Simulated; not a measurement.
AlNH$_{5}$Cl: several calculations on one system

### Relaxation

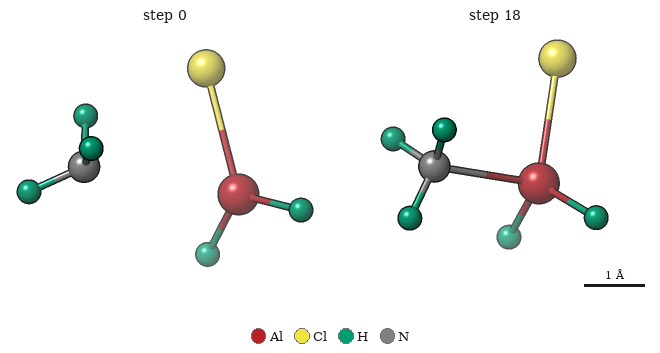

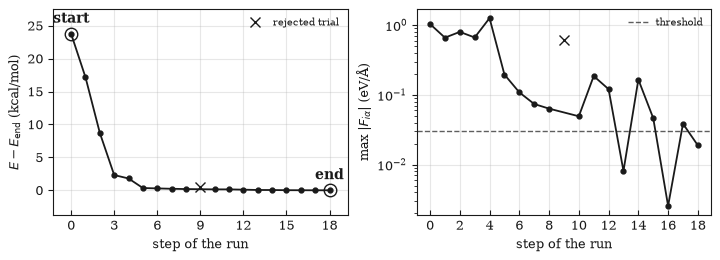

First and last geometry of a relaxation of AlNH5Cl, with the history of the run. Style: ball-and-stick. Shown at a tilt.

The run was meant to prepare an end point of a later path (reaction) calculation, from a guessed geometry; whether the relaxed structure still is that end point isn't judged here.

Computed with RKS B3LYP-D4/6-31G*.

Input
```yaml
crystal:
  periodic: [false, false, false]
  atoms:
    - { symbol: Al, position_ang: [0.030042, 0.407279, -0.056384] }
    - { symbol: Cl, position_ang: [-0.135547, 0.545079, 2.140903] }
    - { symbol: H, position_ang: [1.480928, 0.566675, -0.647741] }
    - { symbol: H, position_ang: [-1.342532, 0.42345, -0.828905] }
    - { symbol: "N", position_ang: [0.097123, -2.517906, 0.957278] }
    - { symbol: H, position_ang: [-0.543586, -3.291483, 0.793917] }
    - { symbol: H, position_ang: [1.015023, -2.906062, 1.162662] }
    - { symbol: H, position_ang: [-0.214251, -2.009532, 1.807171] }
basis:
  gaussian: { orbitals: "6-31G*" }
hamiltonian:
  xc: b3lyp
  dispersion: d4
relax:
  f_tol: 0.03
  max_steps: 50
```

Run as
```bash
dft run input.yaml --threads 1 --pin off --max-ram 2048MiB --backend cpu --events-out ev --progress --plain --runs-dir out
```

Read the history and describe the run.

It converged. The energy falls by 23.8 kcal/mol in 17 accepted moves (18 points after the start). The largest force component goes from 1 to 0.019 eV/Å. The line search rejected the trial step at point 9 of the run, counted from 0. The forces were under the threshold at step 13 (counted from 0), but the run went on from there. The atom that moves furthest after the best rigid fit is H6 (0.97 Å). By element the largest moves are H 0.97 Å, Al 0.60 Å, N 0.45 Å, Cl 0.42 Å. Near-neighbour distances that change, for instance: Al1–N5 3.097 → 2.064 Å, Al1–Cl2 2.208 → 2.170 Å, N5–H8 1.038 → 1.022 Å, Al1–H3 1.575 → 1.591 Å. New bonds form, among them: Al1–N5 (3.10 → 2.06 Å). Among the angles between lasting bonds that change: H3–Al1–H4 128.1° → 121.8°.

Limits of the set-up: the start holds two separate molecules, 2.6 Å apart at their closest, whose relative position is a soft coordinate.

### Relaxation

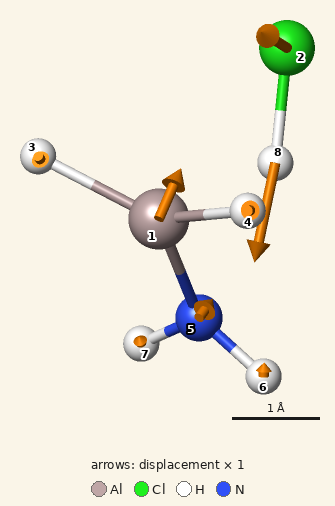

This is a relaxation of AlNH5Cl. The starting structure is drawn; orange arrows show the displacements, at their true length. The two geometries are superimposed by the best rigid fit.

Style: ball-and-stick. Shown from a free direction.

The run was meant to prepare an end point of a later path (reaction) calculation, from a guessed geometry; whether the relaxed structure still is that end point isn't judged here.

Method: RKS B3LYP-D4/6-31G*. (no spin polarisation; force threshold 0.03 eV/Å; at most 50 steps)

Question: What happened in the run?

Answer: H8 moves most after the best rigid fit: 1.18 Å. By element the largest moves are H 1.18 Å, Cl 0.96 Å, Al 0.71 Å, N 0.37 Å. Some distances before and after: Cl2–H8 1.341 → 2.858 Å, Al1–Cl2 3.430 → 2.173 Å, N5–H8 2.250 → 1.021 Å, Al1–N5 1.877 → 2.074 Å. New bonds form, among them: Al1–Cl2 (3.43 → 2.17 Å), N5–H8 (2.25 → 1.02 Å). Bonds break, among them: Cl2–H8 (1.34 → 2.86 Å). Among the angles between lasting bonds that change: H3–Al1–N5 116.9° → 101.7°, H4–Al1–N5 116.4° → 101.7°, Al1–N5–H6 122.1° → 112.7°. After 16 accepted moves (17 points after the start) the energy has fallen by 206.5 kJ/mol. Largest force component: 1.3 eV/Å at the start, 0.025 eV/Å at the end. The line search rejected the trial step at point 16 of the run, counted from 0.

Limits of the set-up: the start holds two separate molecules, 2.2 Å apart at their closest, whose relative position is a soft coordinate.

### Path

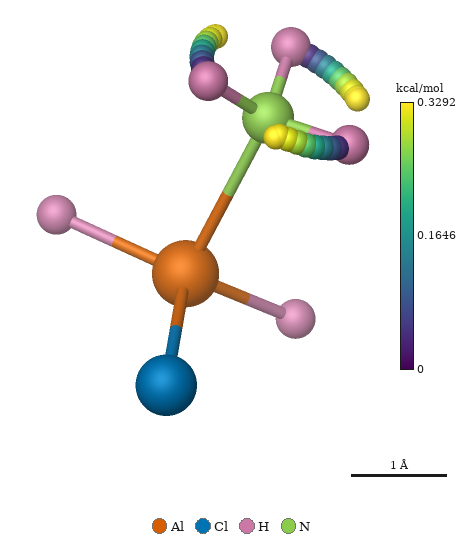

A nudged-elastic-band calculation for AlNH₅Cl. Images are numbered from 0 (start) to 10 (end). The start is drawn whole; smaller spheres mark the moving atoms (H) in the later images, joined by lines and coloured by the energy of the image relative to the start. Style: ball-and-stick. Shown from a free direction.

Level of theory: RKS B3LYP-D4/6-31G*. Settings: 9 movable images; climbing image; force threshold 0.03 eV/Å; iteration limit 60; starting path through a guess of the saddle point.

Question: What moves, how far, and at what cost in energy?

Answer: No bond forms or breaks between the ends. No barrier shows: the energy is highest at the end, and the end lies 0.33 kcal/mol above the start. The band converged in 14 iterations. The largest component of the band force went from 9.3 to 0.017 eV/Å.

Cost: 2.7 min on 1 thread of Intel(R) Xeon(R) 6975P-C (Granite Rapids), with other jobs on the host, peak memory 0.14 GiB.
